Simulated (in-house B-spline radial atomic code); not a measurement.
# Tl: numerical settings, good and bad

Aim: try Tl with numerical settings changed, some of them on purpose beyond sense, against a run with standard settings.

Method: non-relativistic Hartree-Fock, spin-polarised, average of configuration, point nucleus, basis-set limit. Code: in-house B-spline radial atomic code version 1.

### 1 Starting point

```
element       : thallium (Z = 81)
charge        : 0
electrons     : 81
configuration : [Xe] 4f14 5d10 6s2 6p1
Hamiltonian   : non-relativistic
nucleus       : point
```

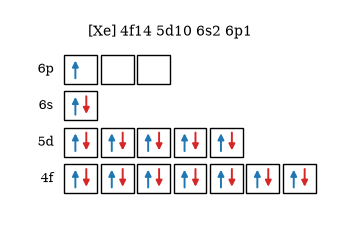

The shells outside the core, filled by Hund's rule for the drawing.

Where spins are not typed, each open shell is filled with up spins first.

A run counts as converged when the orbital gradient is under the tolerance times 81 hartree (or under the basis's noise floor) and the energy moved by less than 1e-8 hartree times the root of its size. Energy differences under 6e-05 hartree are noise.

Settings of the run:

```ini
Z = 81
electrons = 81.0
configuration = [Xe] 4f14 5d10 6s2 6p1
hamiltonian = nr
method = hf
spin_polarised = True
knot_spacing = 0.22
spline_order = 8
gauss_points = 12
box_radius = 50
max_iterations = 70
damping = 0.5
damped_steps = 3
diis_vectors = 10
tolerance = 1e-08
start = Thomas-Fermi
```

From the earlier run of the reference: total energy -18961.825093 hartree. Levels, eight at most:

```csv
orbital,occupation,energy (eV),<r> (bohr)
5s down,1,-125.67,0.9822
5p up,3,-87.945,1.060
5p down,3,-87.913,1.060
5d up,5,-26.372,1.345
5d down,5,-26.322,1.338
6s up,1,-10.551,2.986
6s down,1,-9.103,2.946
6p up,1,-5.249,3.926
```

### 2 Knot spacing (logarithmic) 2; spline order 6; box radius 100; first knot 0.0037; cap on iterations 60

The settings differ from step 1 so:

```diff
@@ -6,7 +6,8 @@
 spin_polarised = True
-knot_spacing = 0.22
-spline_order = 8
+knot_spacing = 2.0
+spline_order = 6
 gauss_points = 12
-box_radius = 50
-max_iterations = 70
+box_radius = 100
+first_knot = 0.0037
+max_iterations = 60
 damping = 0.5
```

On the command line:

```console
$ python run_scf.py task.json out
```

task.json lists these runs, among others, and the program works through them in turn.

The program writes no log. Results of the run, from its result record (rounded, main fields):

```text
{
  "status": "converged",
  "scf [iteration, energy, orbital gradient]": [
    [1, -15220.0198434, 21.0],
    [2, -15433.219274, 6.06],
    [3, -15472.0688685, 1.67],
    [4, -15473.9457428, 0.469],
    [5, -15474.1554018, 0.192],
    [6, -15474.1803822, 0.0101],
    [7, -15474.1813679, 0.00271],
    [8, -15474.1814552, 0.00018],
    [9, -15474.181456, 3.41e-05],
    [10, -15474.181456, 9.81e-06],
    [11, -15474.181456, 1.77e-06],
    [12, -15474.181456, 1.22e-07]
  ],
  "energy [hartree]": {"total": -15474.181456, "kinetic": 12716.050306, "nuclear": -32027.2321009, "coulomb": 4040.44447155, "exact_exchange": -203.444132613},
  "orbitals [hartree, bohr; first row names the columns]": [
    ["name", "occ", "eps", "<r>"],
    ["1s up", 1.0, -2923.6373, 0.023151],
    ["1s down", 1.0, -2923.6373, 0.023151],
    ["2s up", 1.0, -432.88097, 0.19983],
    ["2s down", 1.0, -432.88091, 0.19983],
    ["2p up", 3.0, -426.8423, 0.18963],
    ["2p down", 3.0, -426.84225, 0.18963],
    ["3s up", 1.0, -67.349673, 0.70933],
    ["3s down", 1.0, -67.349448, 0.70932],
    ["3p up", 3.0, -65.165709, 0.7007],
    ["3p down", 3.0, -65.165478, 0.7007],
    ["3d up", 5.0, -100.00387, 0.31286],
    ["3d down", 5.0, -100.00383, 0.31286],
    ["4s up", 1.0, -11.566336, 1.6001],
    ["4s down", 1.0, -11.565798, 1.6001],
    ["4p up", 3.0, -10.970534, 1.5938],
    ["4p down", 3.0, -10.970026, 1.5938],
    ["4d up", 5.0, -15.338509, 1.0799],
    ["4d down", 5.0, -15.338352, 1.0799],
    ["5s up", 1.0, -1.97942, 2.9105],
    ["5s down", 1.0, -1.9787097, 2.9107],
    ["5p up", 3.0, -1.7837205, 2.906],
    ["5p down", 3.0, -1.7830436, 2.9062],
    ["4f up", 7.0, -40.004766, 0.60306],
    ["4f down", 7.0, -40.004694, 0.60306],
    ["5d up", 5.0, -1.9664994, 2.5963],
    ["5d down", 5.0, -1.9659513, 2.5964],
    ["6s up", 1.0, -0.24116727, 5.3875],
    ["6s down", 1.0, -0.19515985, 5.4814],
    ["6p up", 1.0, -0.19852297, 5.5564]
  ],
  "sum_r [bohr^k]": {"-1": 395.3979, "1": 107.9868, "2": 343.7446},
  "energy_minus_base [hartree]": 3487.64364
}
```

Run time: 0.35 s. Hardware: 1 thread, shared host.

energy_minus_base is the energy less that of the reference run.

### 3 Gauss points an interval 4; first knot 0.000123; cap on iterations 75; convergence tolerance 1e-10

Settings of the run:

```ini
Z = 81
electrons = 81.0
configuration = [Xe] 4f14 5d10 6s2 6p1
hamiltonian = nr
method = hf
spin_polarised = True
knot_spacing = 0.22
spline_order = 8
gauss_points = 4
box_radius = 50
first_knot = 0.000123
max_iterations = 75
damping = 0.5
damped_steps = 3
diis_vectors = 10
tolerance = 1e-10
start = Thomas-Fermi
```

Main fields:

```text
{
  "status": "converged",
  "scf [iteration, energy, orbital gradient]": [
    [1, -18960.3346783, 1.1],
    [2, -18961.611279, 0.14],
    [3, -18961.8130603, 0.0412],
    [4, -18961.8238265, 0.0157],
    [5, -18961.8249402, 0.00323],
    [6, -18961.8250845, 0.000434],
    [7, -18961.8250873, 6.09e-05],
    [8, -18961.8250875, 3.73e-05],
    [9, -18961.8250876, 1.23e-05],
    [10, -18961.8250876, 2.88e-06]
  ],
  "energy [hartree]": {"total": -18961.8250876, "kinetic": 18961.8248893, "nuclear": -45150.3151941, "coulomb": 7578.8069192, "exact_exchange": -352.141701965},
  "orbitals [hartree, bohr; first row names the columns]": [
    ["name", "occ", "eps", "<r>"],
    ["1s up", 1.0, -2851.5474, 0.018687],
    ["1s down", 1.0, -2851.547, 0.018687],
    ["2s up", 1.0, -484.56013, 0.078582],
    ["2s down", 1.0, -484.56021, 0.078582],
    ["2p up", 3.0, -465.7268, 0.066456],
    ["2p down", 3.0, -465.72663, 0.066456],
    ["3s up", 1.0, -117.15055, 0.19759],
    ["3s down", 1.0, -117.15037, 0.19759],
    ["3p up", 3.0, -108.19701, 0.18833],
    ["3p down", 3.0, -108.19656, 0.18833],
    ["3d up", 5.0, -91.708502, 0.16448],
    ["3d down", 5.0, -91.708462, 0.16448],
    ["4s up", 1.0, -26.883671, 0.43194],
    ["4s down", 1.0, -26.883176, 0.43194],
    ["4p up", 3.0, -22.918086, 0.43549],
    ["4p down", 3.0, -22.917266, 0.43549],
    ["4d up", 5.0, -15.653016, 0.44122],
    ["4d down", 5.0, -15.652866, 0.44121],
    ["5s up", 1.0, -4.6192041, 0.98214],
    ["5s down", 1.0, -4.6182877, 0.98223],
    ["5p up", 3.0, -3.2319137, 1.0596],
    ["5p down", 3.0, -3.23074, 1.0596],
    ["4f up", 7.0, -5.7853026, 0.45538],
    ["4f down", 7.0, -5.7851388, 0.45539],
    ["5d up", 5.0, -0.96916179, 1.3448],
    ["5d down", 5.0, -0.9673076, 1.3377],
    ["6s up", 1.0, -0.38774818, 2.9862],
    ["6s down", 1.0, -0.3345515, 2.9456],
    ["6p up", 1.0, -0.19289386, 3.9257]
  ],
  "sum_r [bohr^k]": {"-1": 557.4113, "1": 49.62002, "2": 76.77139},
  "energy_minus_base [hartree]": 5.442369e-06
}
```

Wall time 0.42 s (1 thread, shared host).

### 4 Gauss points an interval 6; box radius 5; cap on iterations 75; convergence tolerance 1e-13

Settings of the run:

```ini
Z = 81
electrons = 81.0
configuration = [Xe] 4f14 5d10 6s2 6p1
hamiltonian = nr
method = hf
spin_polarised = True
knot_spacing = 0.22
spline_order = 8
gauss_points = 6
box_radius = 5.0
max_iterations = 75
damping = 0.5
damped_steps = 3
diis_vectors = 10
tolerance = 1e-13
start = Thomas-Fermi
```

Main fields:

```text
{
  "status": "converged",
  "warnings": ["5p up reaches the box edge", "5p down reaches the box edge", "5d up reaches the box edge", "5d down reaches the box edge", "6s up reaches the box edge", "6s down reaches the box edge", "6p up reaches the box edge"],
  "scf [iteration, energy, orbital gradient]": [
    [1, -18960.084881, 1.11],
    [2, -18961.4124502, 0.148],
    [3, -18961.6057589, 0.0409],
    [4, -18961.618268, 0.0154],
    [5, -18961.6195358, 0.00357],
    [6, -18961.6197072, 0.000462],
    [7, -18961.6197096, 6.7e-05],
    [8, -18961.6197098, 4.15e-05],
    [9, -18961.6197098, 1.99e-06],
    [10, -18961.6197098, 5.06e-07],
    [11, -18961.6197098, 4.48e-08]
  ],
  "energy [hartree]": {"total": -18961.6197098, "kinetic": 18962.7609133, "nuclear": -45161.8189897, "coulomb": 7589.67195683, "exact_exchange": -352.233590224},
  "orbitals [hartree, bohr; first row names the columns]": [
    ["name", "occ", "eps", "<r>"],
    ["1s up", 1.0, -2851.4077, 0.018687],
    ["1s down", 1.0, -2851.4068, 0.018687],
    ["2s up", 1.0, -484.42244, 0.078582],
    ["2s down", 1.0, -484.42244, 0.078582],
    ["2p up", 3.0, -465.58879, 0.066456],
    ["2p down", 3.0, -465.58835, 0.066456],
    ["3s up", 1.0, -117.01363, 0.19759],
    ["3s down", 1.0, -117.01305, 0.19759],
    ["3p up", 3.0, -108.05992, 0.18833],
    ["3p down", 3.0, -108.05887, 0.18833],
    ["3d up", 5.0, -91.570847, 0.16448],
    ["3d down", 5.0, -91.57068, 0.16448],
    ["4s up", 1.0, -26.748016, 0.43194],
    ["4s down", 1.0, -26.746584, 0.43194],
    ["4p up", 3.0, -22.781956, 0.43549],
    ["4p down", 3.0, -22.780031, 0.4355],
    ["4d up", 5.0, -15.515888, 0.44124],
    ["4d down", 5.0, -15.515388, 0.44122],
    ["5s up", 1.0, -4.4874253, 0.9818],
    ["5s down", 1.0, -4.4842894, 0.98208],
    ["5p up", 3.0, -3.0983995, 1.0608],
    ["5p down", 3.0, -3.095164, 1.0605],
    ["4f up", 7.0, -5.6483376, 0.45541],
    ["4f down", 7.0, -5.6478711, 0.45541],
    ["5d up", 5.0, -0.83935196, 1.3563],
    ["5d down", 5.0, -0.83470497, 1.3438],
    ["6s up", 1.0, -0.29546343, 2.5988],
    ["6s down", 1.0, -0.21579845, 2.5908],
    ["6p up", 1.0, -0.055485091, 2.8248]
  ],
  "sum_r [bohr^k]": {"-1": 557.5533, "1": 47.87061, "2": 62.42017},
  "energy_minus_base [hartree]": 0.20538321
}
```

Wall time 0.32 s (1 thread, shared host).

It converged, but the warnings show orbitals that are unbound or carry amplitude at the edge of the box (from a small box or a coarse basis), so the numbers can't be trusted as the atom's.

### 5 Cap on iterations 50; convergence tolerance 1e-13; starting potential bare nucleus

Settings of the run:

```ini
Z = 81
electrons = 81.0
configuration = [Xe] 4f14 5d10 6s2 6p1
hamiltonian = nr
method = hf
spin_polarised = True
knot_spacing = 0.22
spline_order = 8
gauss_points = 12
box_radius = 50
max_iterations = 50
damping = 0.5
damped_steps = 3
diis_vectors = 10
tolerance = 1e-13
start = bare nucleus
```

Main fields:

```text
{
  "status": "converged",
  "scf [iteration, energy, orbital gradient]": [
    [1, -16544.6831568, 17.6],
    [2, -16731.6384636, 9.49],
    [3, -18920.1475436, 1.72],
    [4, -18950.6665541, 0.757],
    [5, -18913.3887575, 0.593],
    [6, -18954.5872031, 0.472],
    [7, -18959.5345359, 0.261],
    [8, -18961.6522517, 0.0699],
    [9, -18961.8135686, 0.0168],
    [10, -18961.8245227, 0.00379],
    [11, -18961.8250724, 0.000593],
    [12, -18961.8250923, 0.000113],
    [13, -18961.825093, 1.51e-05],
    [14, -18961.825093, 6.65e-06],
    [15, -18961.825093, 1.66e-06],
    [16, -18961.825093, 1.31e-07]
  ],
  "energy [hartree]": {"total": -18961.825093, "kinetic": 18961.8250887, "nuclear": -45150.3156751, "coulomb": 7578.80719888, "exact_exchange": -352.141705584},
  "orbitals [hartree, bohr; first row names the columns]": [
    ["name", "occ", "eps", "<r>"],
    ["1s up", 1.0, -2851.5474, 0.018687],
    ["1s down", 1.0, -2851.547, 0.018687],
    ["2s up", 1.0, -484.56012, 0.078582],
    ["2s down", 1.0, -484.5602, 0.078582],
    ["2p up", 3.0, -465.72679, 0.066456],
    ["2p down", 3.0, -465.72663, 0.066456],
    ["3s up", 1.0, -117.15054, 0.19759],
    ["3s down", 1.0, -117.15036, 0.19759],
    ["3p up", 3.0, -108.19701, 0.18833],
    ["3p down", 3.0, -108.19656, 0.18833],
    ["3d up", 5.0, -91.708497, 0.16448],
    ["3d down", 5.0, -91.708458, 0.16448],
    ["4s up", 1.0, -26.883668, 0.43194],
    ["4s down", 1.0, -26.883173, 0.43194],
    ["4p up", 3.0, -22.918083, 0.43549],
    ["4p down", 3.0, -22.917264, 0.43549],
    ["4d up", 5.0, -15.653013, 0.44122],
    ["4d down", 5.0, -15.652863, 0.44121],
    ["5s up", 1.0, -4.6192024, 0.98214],
    ["5s down", 1.0, -4.6182864, 0.98223],
    ["5p up", 3.0, -3.2319117, 1.0596],
    ["5p down", 3.0, -3.2307391, 1.0596],
    ["4f up", 7.0, -5.7852992, 0.45538],
    ["4f down", 7.0, -5.7851356, 0.45539],
    ["5d up", 5.0, -0.9691604, 1.3448],
    ["5d down", 5.0, -0.9673064, 1.3377],
    ["6s up", 1.0, -0.38775099, 2.9862],
    ["6s down", 1.0, -0.33454695, 2.9457],
    ["6p up", 1.0, -0.19289443, 3.9257]
  ],
  "sum_r [bohr^k]": {"-1": 557.4113, "1": 49.62, "2": 76.77126},
  "energy_minus_base [hartree]": -4.62023309e-10
}
```

Run time: 0.67 s. Hardware: 1 thread, shared host.

### 6 Gauss points an interval 16; cap on iterations 100; starting potential bare nucleus

Settings of the run:

```ini
Z = 81
electrons = 81.0
configuration = [Xe] 4f14 5d10 6s2 6p1
hamiltonian = nr
method = hf
spin_polarised = True
knot_spacing = 0.22
spline_order = 8
gauss_points = 16
box_radius = 50
max_iterations = 100
damping = 0.5
damped_steps = 3
diis_vectors = 10
tolerance = 1e-08
start = bare nucleus
```

Main fields:

```text
{
  "status": "converged",
  "scf [iteration, energy, orbital gradient]": [
    [1, -16544.6831568, 17.6],
    [2, -16731.6384636, 9.49],
    [3, -18920.1475436, 1.72],
    [4, -18950.6665541, 0.757],
    [5, -18913.3887575, 0.593],
    [6, -18954.5872031, 0.472],
    [7, -18959.5345359, 0.261],
    [8, -18961.6522517, 0.0699],
    [9, -18961.8135686, 0.0168],
    [10, -18961.8245227, 0.00379],
    [11, -18961.8250724, 0.000593],
    [12, -18961.8250923, 0.000113],
    [13, -18961.825093, 1.51e-05],
    [14, -18961.825093, 6.65e-06],
    [15, -18961.825093, 1.66e-06],
    [16, -18961.825093, 1.31e-07]
  ],
  "energy [hartree]": {"total": -18961.825093, "kinetic": 18961.8250887, "nuclear": -45150.3156751, "coulomb": 7578.80719888, "exact_exchange": -352.141705584},
  "orbitals [hartree, bohr; first row names the columns]": [
    ["name", "occ", "eps", "<r>"],
    ["1s up", 1.0, -2851.5474, 0.018687],
    ["1s down", 1.0, -2851.547, 0.018687],
    ["2s up", 1.0, -484.56012, 0.078582],
    ["2s down", 1.0, -484.5602, 0.078582],
    ["2p up", 3.0, -465.72679, 0.066456],
    ["2p down", 3.0, -465.72663, 0.066456],
    ["3s up", 1.0, -117.15054, 0.19759],
    ["3s down", 1.0, -117.15036, 0.19759],
    ["3p up", 3.0, -108.19701, 0.18833],
    ["3p down", 3.0, -108.19656, 0.18833],
    ["3d up", 5.0, -91.708497, 0.16448],
    ["3d down", 5.0, -91.708458, 0.16448],
    ["4s up", 1.0, -26.883668, 0.43194],
    ["4s down", 1.0, -26.883173, 0.43194],
    ["4p up", 3.0, -22.918083, 0.43549],
    ["4p down", 3.0, -22.917264, 0.43549],
    ["4d up", 5.0, -15.653013, 0.44122],
    ["4d down", 5.0, -15.652863, 0.44121],
    ["5s up", 1.0, -4.6192024, 0.98214],
    ["5s down", 1.0, -4.6182864, 0.98223],
    ["5p up", 3.0, -3.2319117, 1.0596],
    ["5p down", 3.0, -3.2307391, 1.0596],
    ["4f up", 7.0, -5.7852992, 0.45538],
    ["4f down", 7.0, -5.7851356, 0.45539],
    ["5d up", 5.0, -0.9691604, 1.3448],
    ["5d down", 5.0, -0.9673064, 1.3377],
    ["6s up", 1.0, -0.38775099, 2.9862],
    ["6s down", 1.0, -0.33454695, 2.9457],
    ["6p up", 1.0, -0.19289443, 3.9257]
  ],
  "sum_r [bohr^k]": {"-1": 557.4113, "1": 49.62, "2": 76.77126},
  "energy_minus_base [hartree]": -4.5838533e-10
}
```

Run time: 0.69 s. Hardware: 1 thread, shared host.

### 7 What each setting did

| run | outcome | iterations | energy less the reference (hartree) |
| --- | --- | --- | --- |
| reference | converged | 11 | 0 |
| knot spacing (logarithmic) 2; spline order 6; box radius 100; first knot 0.0037; cap on iterations 60 | converged | 12 | +3.49e+03 |
| Gauss points an interval 4; first knot 0.000123; cap on iterations 75; convergence tolerance 1e-10 | converged | 10 | below noise |
| Gauss points an interval 6; box radius 5; cap on iterations 75; convergence tolerance 1e-13 | converged | 11 | +0.205 |
| cap on iterations 50; convergence tolerance 1e-13; starting potential bare nucleus | converged | 16 | below noise |
| Gauss points an interval 16; cap on iterations 100; starting potential bare nucleus | converged | 16 | below noise |

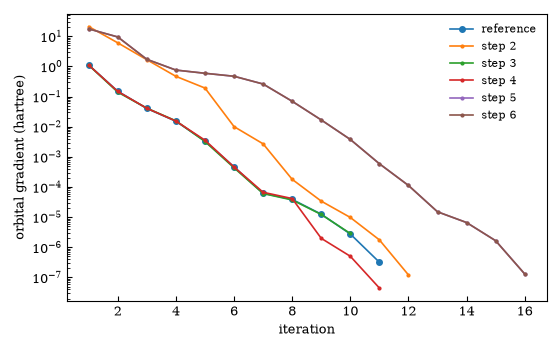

Orbital gradient by iteration.

**Reading.** Of 5 changed inputs, 3 gave the reference energy within 6e-05 hartree and 2 converged to another value. The worst converged miss is +3.49e+03 hartree (knot spacing (logarithmic) 2; spline order 6; box radius 100; first knot 0.0037; cap on iterations 60): that the iterations converge says nothing of the basis, the quadrature or the box.
